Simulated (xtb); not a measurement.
# SiNH4ClO (SMILES N[SiH](O)Cl) at GFN2-xTB

What is the vertical singlet–triplet gap of SiNH4ClO at GFN2-xTB? 

The calculation is run with xtb 6.7.1.

19 further runs of the same task are left out: 19 set aside as unsound or not needed.

### Step 1. Starting point

SiNH4ClO has 8 atoms, charge 0, and is taken as a singlet. SMILES: `N[SiH](O)Cl`. Geometry: relaxed at PBE0-D4/def2-TZVP. This is one conformer, not always the lowest.

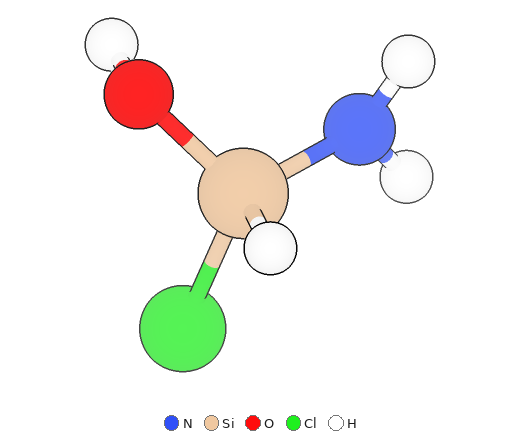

Viewed from a chosen angle; nitrogen blue, silicon light orange, oxygen red, chlorine green, hydrogen white.

### Step 2. Energy and gradient at GFN2-xTB

Contents of .CHRG:

```
0
```

Contents of .UHF:

```
0
```

Contents of coord:

```
$coord angs
    -0.7498000     0.8856000    -0.2890000  N
     0.5244000    -0.2262000    -0.1153000  Si
     0.5513000    -0.8613000     1.3869000  O
     0.1731000    -1.6416000    -1.5669000  Cl
    -1.2172000     0.9980000    -1.1727000  H
    -0.8069000     1.7124000     0.2830000  H
     1.8967000     0.2772000    -0.3086000  H
    -0.2795000    -1.2012000     1.7267000  H
$end
```

The run is started by

```sh
$ xtb coord --grad > coord.out 2> xtb.err
```

The program printed (excerpt; [...] marks lines left out):

```text
* xtb version 6.7.1
[...]
          :  # basis functions                  32          :
[...]
          :  # electrons                        26          :
[...]
          :  Hamiltonian                  GFN2-xTB          :
[...]
          :  net charge                          0          :
          :  unpaired electrons                  0          :
[...]
   *** convergence criteria satisfied after 15 iterations ***
[...]
         ::                     SUMMARY                     ::
         :::::::::::::::::::::::::::::::::::::::::::::::::::::
         :: total energy             -15.417079024470 Eh    ::
         :: gradient norm              0.027248335771 Eh/a0 ::
         :: HOMO-LUMO gap              6.863197937657 eV    ::
         ::.................................................::
         :: SCC energy               -15.518006734526 Eh    ::
         :: -> isotropic ES            0.057118278030 Eh    ::
         :: -> anisotropic ES          0.001181230279 Eh    ::
         :: -> anisotropic XC          0.000712738338 Eh    ::
         :: -> dispersion             -0.004546135804 Eh    ::
         :: repulsion energy           0.100927710056 Eh    ::
         :: add. restraining           0.000000000000 Eh    ::
         :: total charge              -0.000000000000 e     ::
         :::::::::::::::::::::::::::::::::::::::::::::::::::::
[...]
        13        2.0000           -0.4050037             -11.0207 (HOMO)
        14                         -0.1527858              -4.1575 (LUMO)
[...]
     #   Z          covCN         q      C6AA      α(0)
     1   7 N        2.542    -0.388    30.065     8.143
     2  14 Si       3.315     0.567   115.476    21.694
     3   8 O        1.575    -0.466    22.225     6.361
     4  17 Cl       0.803    -0.311   109.010    15.972
     5   1 H        0.861     0.171     1.266     1.762
     6   1 H        0.861     0.160     1.333     1.808
     7   1 H        0.915    -0.048     4.053     3.149
     8   1 H        0.812     0.314     0.678     1.293
[...]
     #   Z sym  total        # sym  WBO       # sym  WBO       # sym  WBO
 ---------------------------------------------------------------------------
     1   7 N    3.238 --     2 Si   1.176     6 H    0.966     5 H    0.962
     2  14 Si   4.201 --     1 N    1.176     3 O    1.164     4 Cl   0.968
                             7 H    0.867
     3   8 O    2.179 --     2 Si   1.164     8 H    0.879
     4  17 Cl   1.102 --     2 Si   0.968
     5   1 H    0.971 --     1 N    0.962
     6   1 H    0.974 --     1 N    0.966
     7   1 H    0.998 --     2 Si   0.867
     8   1 H    0.901 --     3 O    0.879
 ---------------------------------------------------------------------------
[...]
molecular dipole:
                 x           y           z       tot (Debye)
 q only:       -0.453       0.935       0.548
   full:       -0.602       0.988       0.534       3.239
molecular quadrupole (traceless):
[...]
          | TOTAL ENERGY              -15.417079024470 Eh   |
          | GRADIENT NORM               0.027248335771 Eh/α |
          | HOMO-LUMO GAP               6.863197937657 eV   |
           -------------------------------------------------
[...]
```

Standard error:

```text
normal termination of xtb
```

Wall time 0.029 s (1 thread of Intel Xeon 6975P-C (Granite Rapids), shared host).

### Step 3. The triplet

.CHRG is that of step 2.

Contents of .UHF:

```
2
```

coord is that of step 2.

The run is started by

```sh
$ xtb coord --json --grad --gfn 2 > coord.out
```

The program printed (excerpt; [...] marks lines left out):

```text
* xtb version 6.7.1
[...]
          :  # basis functions                  32          :
[...]
          :  # electrons                        26          :
[...]
          :  Hamiltonian                  GFN2-xTB          :
[...]
          :  net charge                          0          :
          :  unpaired electrons                  2          :
[...]
   *** convergence criteria satisfied after 22 iterations ***
[...]
         ::                     SUMMARY                     ::
         :::::::::::::::::::::::::::::::::::::::::::::::::::::
         :: total energy             -15.145510416702 Eh    ::
         :: gradient norm              0.124184403122 Eh/a0 ::
         :: HOMO-LUMO gap              0.733842972936 eV    ::
         ::.................................................::
         :: SCC energy               -15.246438126759 Eh    ::
         :: -> isotropic ES            0.043805175252 Eh    ::
         :: -> anisotropic ES          0.000703052428 Eh    ::
         :: -> anisotropic XC         -0.002467848631 Eh    ::
         :: -> dispersion             -0.004353152074 Eh    ::
         :: repulsion energy           0.100927710056 Eh    ::
         :: add. restraining           0.000000000000 Eh    ::
         :: total charge               0.000000000000 e     ::
         :::::::::::::::::::::::::::::::::::::::::::::::::::::
[...]
        14        1.0000           -0.1302044              -3.5430 (HOMO)
        15        0.0000           -0.1032362              -2.8092 (LUMO)
[...]
     #   Z          covCN         q      C6AA      α(0)
     1   7 N        2.542    -0.327    28.437     7.920
     2  14 Si       3.315     0.337   122.399    22.335
     3   8 O        1.575    -0.494    22.822     6.446
     4  17 Cl       0.803    -0.192   105.078    15.681
     5   1 H        0.861     0.144     1.444     1.883
     6   1 H        0.861     0.176     1.235     1.741
     7   1 H        0.915     0.067     2.123     2.279
     8   1 H        0.812     0.290     0.752     1.362
[...]
          | TOTAL ENERGY              -15.145510416702 Eh   |
          | GRADIENT NORM               0.124184403122 Eh/α |
          | HOMO-LUMO GAP               0.733842972936 eV   |
           -------------------------------------------------
[...]
```

Standard error:

```text
normal termination of xtb
```

Run time: 0.029 s. Hardware: 1 thread of Intel Xeon 6975P-C (Granite Rapids), shared host.

### Step 4. Outcome

Level: GFN2-xTB.

| quantity | value |
| --- | --- |
| singlet: total energy | -15.41708 Eh |
| singlet: dipole moment | 3.24 D |
| singlet: HOMO energy | -11.02 eV |
| singlet: LUMO energy | -4.16 eV |
| singlet: HOMO–LUMO gap | 6.86 eV |
| singlet: dispersion energy | -11.94 kJ/mol |
| singlet: largest force on an atom | 0.970 eV/Å |
| singlet: mean polarisability (D4 model) | 60.2 bohr³ |
| triplet: total energy | -15.14551 Eh |
| triplet: dipole moment | 2.94 D |
| triplet: HOMO energy (partly filled) | -3.54 eV |
| triplet: LUMO energy | -2.81 eV |
| triplet: dispersion energy | -11.43 kJ/mol |
| triplet: largest force on an atom | 5.018 eV/Å |
| triplet: mean polarisability (D4 model) | 59.6 bohr³ |
| vertical energy of the triplet above the singlet | 7.390 eV |

In words: The method runs without spin polarisation, so open shells lack the exchange term that lowers high spin: such gaps come out too high and can have the wrong sign. The largest force (singlet) is 0.97 eV/Å: the shape isn't a stationary point for this species at this level. At this shape the triplet lies 7.39 eV (170 kcal/mol) above the singlet.
